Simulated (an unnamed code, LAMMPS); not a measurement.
# A frame of liquid 96GeO2-4CaO (mol %) from 2500 K, run at 300 K (71 atoms): a short ab initio trajectory, part 2 of 3

Aim: follow a frame of liquid 96GeO2-4CaO (mol %) from 2500 K, run at 300 K (71 atoms) for a short time with forces from DFT, then look at structure and electrons in the last frame.

unnamed code; Kohn-Sham DFT, LDA, PAW (set soft_2), plane waves.

The cell: 23 Ge, 1 Ca and 47 O. The starting topology of bonds comes from the classical model. The cell was made at 2500 K but the dynamics is set to 300 K: the trajectory isn't one at 2500 K. The Brillouin zone is sampled at Γ only, in a cell whose shortest periodic width is 10 Å.

So far: Set-up; How the cell was made; Dynamics started at 300 K.

### Step 3. Dynamics started at 300 K (continued)

Rows from the run:

| time (fs) | T (K) | potential (meV/atom) |
| --- | --- | --- |
| 0.0 | 296 | 0.0 |
| 14.0 | 1362 | -160.2 |
| 29.0 | 1223 | -177.6 |
| 43.0 | 1047 | -179.5 |
| 58.0 | 1009 | -206.1 |
| 72.0 | 907 | -220.3 |
| 87.0 | 808 | -226.7 |
| 101.0 | 766 | -242.5 |
| 116.0 | 723 | -256.8 |
| 130.0 | 624 | -261.3 |
| 145.0 | 664 | -274.4 |
| 159.0 | 565 | -272.7 |
| 174.0 | 499 | -274.4 |
| 188.0 | 422 | -279.0 |
| 203.0 | 479 | -292.7 |
| 217.0 | 437 | -293.0 |

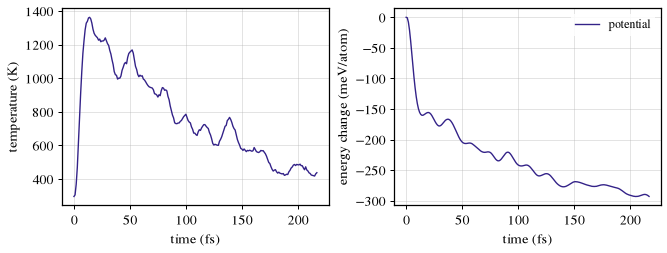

Temperature and energies against time.

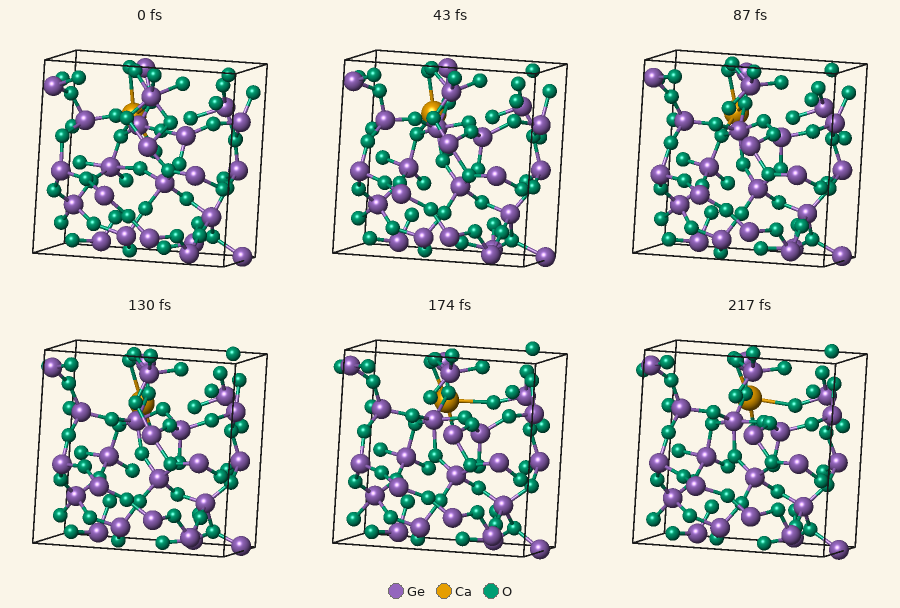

6 frames of the run. Bonds to atoms that aren't drawn are left out.

Mean square displacement from the first frame to the last: Ge 0.18 Å², Ca 1.0 Å², O 0.30 Å².

Mean square displacement against time lag:

| time lag (fs) | Ca (Å²) | Ge (Å²) | O (Å²) |
| --- | --- | --- | --- |
| 1.0 | 4.6e-5 | 2.7e-5 | 1.2e-4 |
| 5.0 | 0.00113 | 6.7e-4 | 0.00293 |
| 14.0 | 0.00872 | 0.00496 | 0.0199 |
| 19.0 | 0.0158 | 0.00862 | 0.0322 |
| 28.0 | 0.0335 | 0.0164 | 0.0532 |
| 32.0 | 0.0434 | 0.0200 | 0.0616 |
| 37.0 | 0.0573 | 0.0246 | 0.0716 |
| 46.0 | 0.0872 | 0.0329 | 0.0898 |
| 50.0 | 0.102 | 0.0364 | 0.0980 |
| 59.0 | 0.141 | 0.0442 | 0.115 |
| 64.0 | 0.164 | 0.0483 | 0.124 |
| 73.0 | 0.211 | 0.0555 | 0.138 |
| 77.0 | 0.233 | 0.0585 | 0.145 |
| 82.0 | 0.262 | 0.0623 | 0.153 |
| 91.0 | 0.316 | 0.0690 | 0.168 |
| 95.0 | 0.342 | 0.0719 | 0.174 |
| 104.0 | 0.403 | 0.0780 | 0.186 |
| 109.0 | 0.438 | 0.0813 | 0.192 |

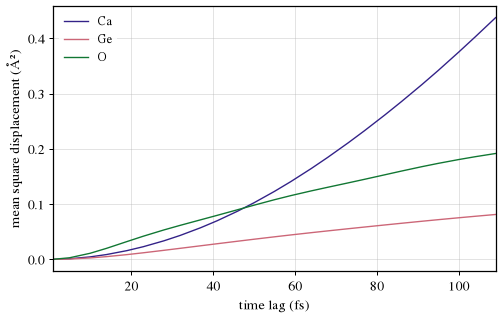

Mean square displacement against time lag.

Over the second half of 217 fs the temperature averages 561 K, falling from about 665 to 456 K (means over the first and last quarter of that half). From first frame to last Ca has the largest mean square displacement, 1.0 Å² at the end; the farthest move is 1.01 Å. The mean temperature of 561 K lies well off the 300 K of the input, so the thermostat hasn't yet brought the run to equilibrium. The count of bonds goes from 98 in the first frame to 98 in the last, by one set of cutoffs: 4 pairs passed out of them and 4 came within. The run spans 0.22 ps, too short for its means to be equilibrium values.

### Step 4. Local order late in the run

The g(r) is a mean over the second half; what follows it is taken at the last frame.

Density 3.67 g/cm³, 15.69 Å³ an atom.

Mean of 14 frames. Pair distribution functions g(r), in bins of 0.2 Å:

| r (Å) | total | O-O | O-Ge | O-Ca | Ge-Ge | Ge-Ca | Ca-Ca |
| --- | --- | --- | --- | --- | --- | --- | --- |
| 1.60 | 0.82 | 0.00 | 1.90 | 0.00 | 0.00 | 0.00 | 0.00 |
| 1.80 | 4.28 | 0.00 | 9.99 | 0.00 | 0.00 | 0.00 | 0.00 |
| 2.00 | 0.18 | 0.00 | 0.41 | 0.33 | 0.00 | 0.00 | 0.00 |
| 2.20 | 0.08 | 0.02 | 0.05 | 2.80 | 0.00 | 0.00 | 0.00 |
| 2.40 | 0.15 | 0.16 | 0.07 | 2.49 | 0.00 | 0.00 | 0.00 |
| 2.60 | 0.71 | 1.47 | 0.05 | 2.35 | 0.00 | 0.00 | 0.00 |
| 2.80 | 1.66 | 3.60 | 0.12 | 0.43 | 0.06 | 1.33 | 0.00 |
| 3.00 | 1.24 | 2.25 | 0.25 | 0.59 | 1.22 | 0.95 | 0.00 |
| 3.20 | 0.72 | 0.73 | 0.22 | 0.26 | 2.72 | 1.88 | 0.00 |
| 3.40 | 0.86 | 0.69 | 0.48 | 0.06 | 3.37 | 0.00 | 0.00 |
| 3.60 | 0.66 | 0.50 | 0.91 | 0.56 | 0.26 | 1.13 | 0.00 |
| 3.80 | 0.72 | 0.42 | 1.06 | 1.50 | 0.19 | 3.14 | 0.00 |
| 4.00 | 0.88 | 0.63 | 1.27 | 0.76 | 0.32 | 0.69 | 0.00 |
| 4.20 | 1.12 | 0.71 | 1.78 | 0.65 | 0.22 | 1.41 | 0.00 |
| 4.40 | 1.29 | 0.88 | 1.88 | 0.94 | 0.65 | 0.92 | 0.00 |
| 4.60 | 1.12 | 0.89 | 1.39 | 0.92 | 1.03 | 0.66 | 0.00 |
| 4.80 | 0.99 | 0.93 | 0.97 | 2.14 | 1.17 | 0.30 | 0.00 |
| 5.00 | 1.11 | 1.40 | 0.74 | 1.25 | 1.50 | 0.28 | 0.00 |

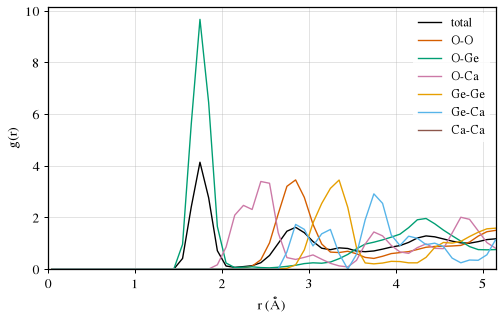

Pair distribution functions, lightly smoothed.

Bonds by pair of elements; cutoffs follow the first minimum of g(r), held within bounds set by covalent radii, and pairs that aren't listed don't count as bonded:

| pair A-B | cutoff (Å) | bonds | mean length (Å) | spread (Å) | shortest (Å) | B about A | A about B |
| --- | --- | --- | --- | --- | --- | --- | --- |
| O-Ge | 2.17 | 93 | 1.76 | 0.059 | 1.63 | 1.98 | 4.04 |
| O-Ca | 2.83 | 5 | 2.37 | 0.166 | 2.14 | 0.106 | 5 |

How many atoms have how many bonded neighbours:

| element | mean | 2 | 3 | 4 | 5 |
| --- | --- | --- | --- | --- | --- |
| Ca | 5 | 0 | 0 | 0 | 1 |
| Ge | 4.04 | 0 | 0 | 22 | 1 |
| O | 2.08 | 43 | 4 | 0 | 0 |

Bond angles (no mean is given where the spread exceeds 20°):

| angle | count | mean (°) | spread (°) |
| --- | --- | --- | --- |
| O-Ge-O | 142 | 109 | 10.5 |
| Ge-O-Ge | 47 | 138 | 14.9 |
| O-Ca-O | 10 | - | - |
| Ca-O-Ge | 8 | - | - |

Oxygen atoms by the number of network formers (Si, P, Ge, B, Al, As, Ga) bound to them:

| network formers bound to O | O atoms | per cent |
| --- | --- | --- |
| 0 | 0 | 0 |
| 1 | 2 | 4.3 |
| 2 | 44 | 93.6 |
| 3 | 1 | 2.1 |

Network units: each former by its oxygen neighbours and how many of them bridge to another former:

| former | O neighbours | bridging O | atoms |
| --- | --- | --- | --- |
| Ge | 4 | 3 | 2 |
| Ge | 4 | 4 | 20 |
| Ge | 5 | 5 | 1 |

Bond length by coordination (bonds to H left out):

| element | coordination | atoms | mean bond length (Å) |
| --- | --- | --- | --- |
| Ge | 4 | 22 | 1.76 |
| Ge | 5 | 1 | 1.85 |
| O | 2 | 43 | 1.76 |
| O | 3 | 4 | 2.00 |

Rings of the network by King's shortest-path rule, up to 12 atoms, one path for each pair of neighbours; H, halogens, alkali and alkaline-earth atoms are left out, and the last column divides by all other atoms, bonded or not:

| ring size (atoms) | rings | per network atom |
| --- | --- | --- |
| 6 | 3 | 0.043 |
| 10 | 14 | 0.2 |
| 12 | 15 | 0.214 |

With the cutoffs above, all Ca atoms have 5, 96 % of Ge atoms have 4 and 91 % of O atoms have 2 bonded neighbours. The O-Ge-O angle averages 109° with a spread of 10°. 94 % of the oxygens bridge two formers (Ge) and 4 % are non-bridging; 2 % join three. The commonest Ge unit has 4 oxygens, 4 of them shared with other formers (20 of 23 atoms). Rings of 12 atoms are the most common (47 % of those counted); sizes run from 6 to 12, where the search stops.

Measured cost: 29 min on 4 threads of Arm Neoverse V1, shared host (unnamed code, dynamics of 217 steps, LDA, CaGe23O47, 71 atoms, k-mesh 1×1×1, cutoff 420 eV).

(Part 2 of 3 ends here.)

[Hosts, paths, dates, database ids (printed as entryN), source tags and the programs' standing remarks are cut or masked in the printed files.]
